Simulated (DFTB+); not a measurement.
Geometry relaxation, with input and output: AgCl

AgCl, SMILES [Cl][Ag], computed with GFN1-xTB, R-SCC, dispersion built in (DFTB+ 25.1).

The geometry comes from this level: PBE0-D4/def2-TZVP.

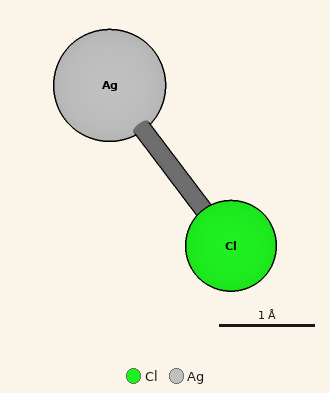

Figure 1. The input geometry (ball-and-stick view, seen at an oblique angle). Sticks mark near contacts. Bond lengths as drawn: Ag–Cl 2.29 Å.

## Input (dftb_in.hsd)
```
# GFN1-XTB geometry optimisation
Geometry = GenFormat {
  <<< "geo.gen"
}
Driver = GeometryOptimisation {
  Optimiser = Rational {}
  MaxSteps = 100
  Convergence {
    GradElem = 0.001
  }
  AppendGeometries = Yes
}
Hamiltonian = xTB {
  Method = "GFN1-xTB"
}
Analysis {
  PrintForces = Yes
}
Options {
  WriteResultsTag = Yes
}
InputVersion = 25.1
```

## File geo.gen
```
2 C
Cl Ag
   1  1      0.987600     -0.377500      0.491000
   2  2     -0.958100      0.317400     -0.487000
```

Machine: 1 thread of Intel Xeon (Granite Rapids), 32 GiB of memory available, shared host.

Launched with:
```bash
dftb+ > output.log
```

## What the program printed
```
|  DFTB+ development version (commit: a23bfb2)

Reading input file 'dftb_in.hsd'
Parser version: 14

--------------------------------------------------------------------------------

Processed input in HSD format written to 'dftb_pin.hsd'

Starting initialization...
--------------------------------------------------------------------------------
OpenMP threads:              1
Chosen random seed:          261851675
Current stacksize:           unlimited
Mode:                        Geometry optimisation relaxation
Self consistent charges:     Yes
SCC-tolerance:                 0.100000E-04
Max. scc iterations:                    100
Shell resolved Hubbard:      Yes
Spin polarisation:           No
Nr. of up electrons:             9.000000
Nr. of down electrons:           9.000000
Periodic boundaries:         No
Electronic solver:           Relatively robust
Mixer:                       Broyden mixer
Mixing parameter:                  0.200000
Nr. of chrg. vec. in memory:            100
Max. SCC-cycles:                        100
Max. nr. of geometry steps:             100
tblite library version:      0.3.0
-> parametrization:          GFN1-xTB
-> repulsion:                Yes
-> dispersion:               Yes
-> halogen bonding:          Yes
-> electrostatics:           Yes
   -> isotropic:             Yes
   -> anisotropic:           No
   -> third-order:           Yes
Electronic temperature:              0.950045E-03 H      0.258520E-01 eV
Initial charges:             Set automatically (system chrg:   0.000E+00)
Included shells:            Cl:  s, p, d
                            Ag:  d, s, p
Extra options:
                             Mulliken analysis
                             Force calculation
Force type                   original

--------------------------------------------------------------------------------

***  Geometry step: 0

 iSCC Total electronic   Diff electronic      SCC error
    1   -0.80458728E+01    0.00000000E+00    0.19260848E+01
    2   -0.80707943E+01   -0.80458728E+01    0.14909317E+01
    3   -0.80775028E+01   -0.24921546E-01    0.43419169E+00
    4   -0.80937037E+01   -0.67084073E-02    0.40656138E+00
    5   -0.80946514E+01   -0.16200995E-01    0.24879364E-01
    6   -0.80946378E+01   -0.94766173E-03    0.27861690E-01
    7   -0.80946894E+01    0.13645832E-04    0.10281873E-02
    8   -0.80946894E+01   -0.51656101E-04    0.15462386E-03
    9   -0.80946894E+01   -0.15279120E-07    0.63941455E-04
   10   -0.80946894E+01   -0.12308163E-08    0.80416320E-06

Total Energy:                       -8.0920944736 H         -220.1971 eV
Extrapolated to 0K:                 -8.0920944736 H         -220.1971 eV
Total Mermin free energy:           -8.0920944736 H         -220.1971 eV
Force related energy:               -8.0920944736 H         -220.1971 eV

total energy  -8.0920945E+00 H       energy change -8.0920945E+00 H
gradient norm  4.0075683E-04 H/a0    max. gradient  2.4120913E-04 H/a0
step length    0.0000000E+00 a0      max. step      0.0000000E+00 a0

Geometry converged

--------------------------------------------------------------------------------
--------------------------------------------------------------------------------
SCC                                    +       0.00 ( 65.7%)       0.02 (100.0%)
--------------------------------------------------------------------------------
Missing                                +       0.00 ( 34.3%)       0.00 (  0.0%)
Total                                  =       0.00 (100.0%)       0.02 (100.0%)
--------------------------------------------------------------------------------
```

## File detailed.out
```
Fermi distribution function

Geometry optimization step: 0

********************************************************************************
 iSCC Total electronic   Diff electronic      SCC error
   10   -0.80946894E+01   -0.12308163E-08    0.80416320E-06
********************************************************************************

 Total charge:    -0.00000000

 Atomic gross charges (e)
 Atom           Charge
    1      -0.40804084
    2       0.40804084

Nr. of electrons (up):     18.00000000
Atom populations (up)
 Atom       Population
    1       7.40804084
    2      10.59195916

l-shell populations (up)
 Atom Sh.   l       Population
    1   1   0       1.94218271
    1   2   1       5.46790113
    1   3   2      -0.00204300
    2   1   2       9.92914580
    2   2   0       0.31507441
    2   3   1       0.34773896

Orbital populations (up)
 Atom Sh.   l   m       Population  Label
    1   1   0   0       1.94218271  s
    1   2   1  -1       1.88715064  p_y
    1   2   1   0       1.86287784  p_z
    1   2   1   1       1.71787264  p_x
    1   3   2  -2      -0.00045029  d_xy
    1   3   2  -1      -0.00039076  d_yz
    1   3   2   0      -0.00023335  d_z2
    1   3   2   1      -0.00042567  d_xz
    1   3   2   2      -0.00054293  d_x2-y2
    2   1   2  -2       1.99616726  d_xy
    2   1   2  -1       1.97208450  d_yz
    2   1   2   0       1.99635635  d_z2
    2   1   2   1       1.97888381  d_xz
    2   1   2   2       1.98565388  d_x2-y2
    2   2   0   0       0.31507441  s
    2   3   1  -1       0.09701723  p_y
    2   3   1   0       0.10412626  p_z
    2   3   1   1       0.14659546  p_x

Fermi level:                        -0.3926503780 H          -10.6846 eV
Band energy:                        -9.4457557648 H         -257.0321 eV
TS:                                  0.0000000000 H            0.0000 eV
Band free energy (E-TS):            -9.4457557648 H         -257.0321 eV
Extrapolated E(0K):                 -9.4457557648 H         -257.0321 eV
Input / Output electrons (q):     18.0000000000     18.0000000000

Energy H0:                          -8.1431331095 H         -221.5859 eV
Energy SCC:                          0.0484436719 H            1.3182 eV
Total Electronic energy:            -8.0946894376 H         -220.2677 eV
Repulsive energy:                    0.0029936285 H            0.0815 eV
Halogen correction energy:           0.0000000000 H            0.0000 eV
Total energy:                       -8.0920944736 H         -220.1971 eV
Extrapolated to 0:                  -8.0920944736 H         -220.1971 eV
Total Mermin free energy:           -8.0920944736 H         -220.1971 eV
Force related energy:               -8.0920944736 H         -220.1971 eV

Non-constrained calculation

SCC converged

Full geometry written in geo_end.{xyz|gen}

Total Forces
    1      0.000241209129     -0.000086147003      0.000121243012
    2     -0.000241209129      0.000086147003     -0.000121243012

Maximal derivative component:        0.241209E-03 au

Dipole moment:   -2.20206145    0.78645860   -1.10685928 au
Dipole moment:   -5.59708236    1.99897853   -2.81335589 Debye

Geometry converged
```

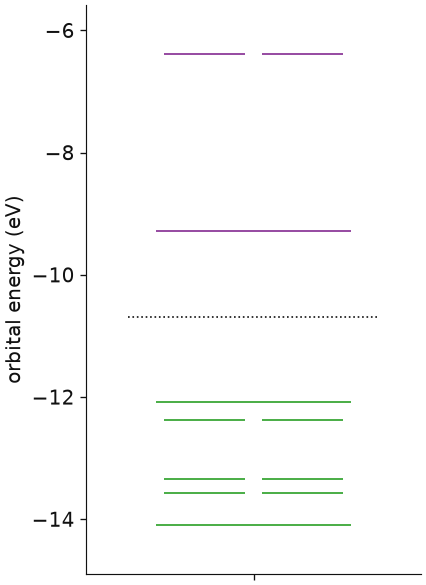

Figure 2. Orbital energies near the frontier; the dotted line parts filled from empty levels, and levels within 0.02 eV of each other stand side by side. Highest filled −12.08 eV, lowest empty −9.29 eV, 2.79 eV apart.

## Summary

| quantity | value |
| --- | --- |
| outcome | converged |
| total energy | −8.092094 hartree |
| basis functions | 18 |
| largest force | 0.015 eV/Å |
| HOMO | −12.08 eV |
| LUMO | −9.29 eV |
| dipole moment | 6.58 D |
| peak memory | 0.072 GiB |

Settings chosen away from the usual ones: optimiser.

Timing: the DFTB+ run behind this (2 atoms in its input) needed 0.04 s of wall time on one thread of Intel Xeon 6975P-C (Granite Rapids). The machine was shared, so the time is rough.
